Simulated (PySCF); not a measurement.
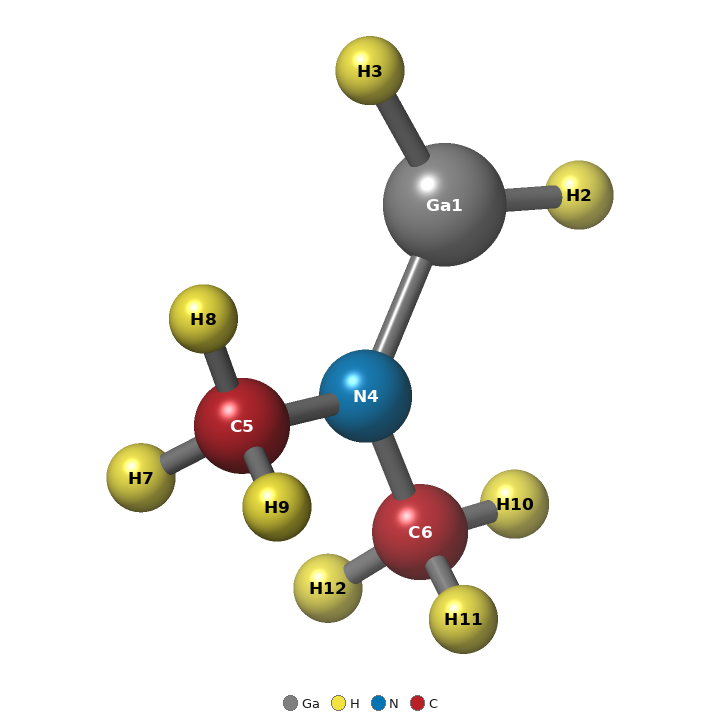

Computed geometry: PBE0-D3(BJ)/def2-SVP optimisation. No frequency run is at hand to confirm it as a minimum. Properties computed with PBE/pcJ-1 (pcSseg-1 on Ga) indirect spin-spin coupling, non-relativistic, gas phase (PySCF 2.14.0). Isotopes: 13C, 1H, 15N.

Give the spin–spin coupling constants of these pairs, with the number of bonds between them: N4/C5, N4/C6, H2/N4, H3/N4, N4/H9, N4/H7, N4/H10, N4/H12.

```csv
pair,bonds apart,J (Hz)
"N4, C5",1,−4.6
"N4, C6",1,−4.6
"H2, N4",2,−10.4
"H3, N4",2,−10.4
"N4, H9",2,0.6
"N4, H7",2,0.6
"N4, H10",2,−2.0
"N4, H12",2,0.6
```

The PBE/pcJ-1 Ga:pcSseg-1 indirect spin-spin coupling run behind this took 26 s of wall time on one thread of Arm Neoverse V1. Shared host.
